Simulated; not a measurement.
# B16HN16Cl: the cost of one run

Program: an electronic-structure code. Level of theory: DFT LDA, plane waves, PAW, scalar-relativistic, no spin polarisation. These are calculated values, not measurements.

## 1. The structure to begin with

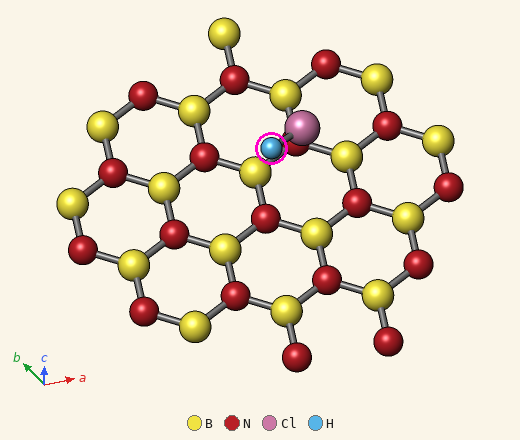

Start, viewed from above, slightly tilted; boron yellow, nitrogen red, chlorine pink, hydrogen blue. Each atom of the cell is drawn once, at one copy chosen for all pictures, so bonds across the cell's faces may be missing, with copies of the slab's atoms added to fill out the patch. Ringed: H34.

The coordinates stand in the first input below.

## 2. Relaxing end A

The input, input.yaml:

```yaml
crystal:
  lattice:
    - [10.04, 0.0, 0.0]
    - [-5.02, 8.694895, 0.0]
    - [0.0, 0.0, 12.0]
  atoms:
    - { symbol: B, position: [0.0, 0.0, 0.0833333] }
    - { symbol: "N", position: [0.1666667, 0.0833333, 0.0833333] }
    - { symbol: B, position: [0.0, 0.25, 0.0833333] }
    - { symbol: "N", position: [0.1666667, 0.3333333, 0.0833333] }
    - { symbol: B, position: [0.0, 0.5, 0.0833333] }
    - { symbol: "N", position: [0.1666667, 0.5833333, 0.0833333] }
    - { symbol: B, position: [0.0, 0.75, 0.0833333] }
    - { symbol: "N", position: [0.1666667, 0.8333333, 0.0833333] }
    - { symbol: B, position: [0.25, 0.0, 0.0833333] }
    - { symbol: "N", position: [0.4166667, 0.0833333, 0.0833333] }
    - { symbol: B, position: [0.25, 0.25, 0.0833333] }
    - { symbol: "N", position: [0.4166667, 0.3333333, 0.0833333] }
    - { symbol: B, position: [0.25, 0.5, 0.0833333] }
    - { symbol: "N", position: [0.4166667, 0.5833333, 0.0833333] }
    - { symbol: B, position: [0.25, 0.75, 0.0833333] }
    - { symbol: "N", position: [0.4166667, 0.8333333, 0.0833333] }
    - { symbol: B, position: [0.5, 0.0, 0.0833333] }
    - { symbol: "N", position: [0.6666667, 0.0833333, 0.0833333] }
    - { symbol: B, position: [0.5, 0.25, 0.0833333] }
    - { symbol: "N", position: [0.6666667, 0.3333333, 0.0833333] }
    - { symbol: B, position: [0.5, 0.5, 0.0833333] }
    - { symbol: "N", position: [0.6666667, 0.5833333, 0.0833333] }
    - { symbol: B, position: [0.5, 0.75, 0.0833333] }
    - { symbol: "N", position: [0.6666667, 0.8333333, 0.0833333] }
    - { symbol: B, position: [0.75, 0.0, 0.0833333] }
    - { symbol: "N", position: [0.9166667, 0.0833333, 0.0833333] }
    - { symbol: B, position: [0.75, 0.25, 0.0833333] }
    - { symbol: "N", position: [0.9166667, 0.3333333, 0.0833333] }
    - { symbol: B, position: [0.75, 0.5, 0.0833333] }
    - { symbol: "N", position: [0.9166667, 0.5833333, 0.0833333] }
    - { symbol: B, position: [0.75, 0.75, 0.0833333] }
    - { symbol: "N", position: [0.9166667, 0.8333333, 0.0833333] }
    - { symbol: Cl, position: [0.6141963, 0.7292774, 0.28] }
    - { symbol: H, position: [0.4767423, 0.6498131, 0.3175] }
basis:
  ecutwfc: 420.0
kpoints:
  mp_grid: { grid: [1, 1, 1] }
hamiltonian:
  xc: lda
scf:
  occupations: { method: fermi_dirac, width: 0.02 }
  lower_state_search: "off"
relax:
  f_tol: 0.03
  max_steps: 60
  adjacent_minimum: "off"
```

Run with:

```
dft run input.yaml --threads 2 --pin off --max-ram 5120MiB --backend cpu --events-out ev --progress --plain --runs-dir out
```

**Question.** How long does this run take on 2 threads of Arm Neoverse V1, shared host, and how much memory does it need?

About 61 s, with a peak of 0.68 GiB.
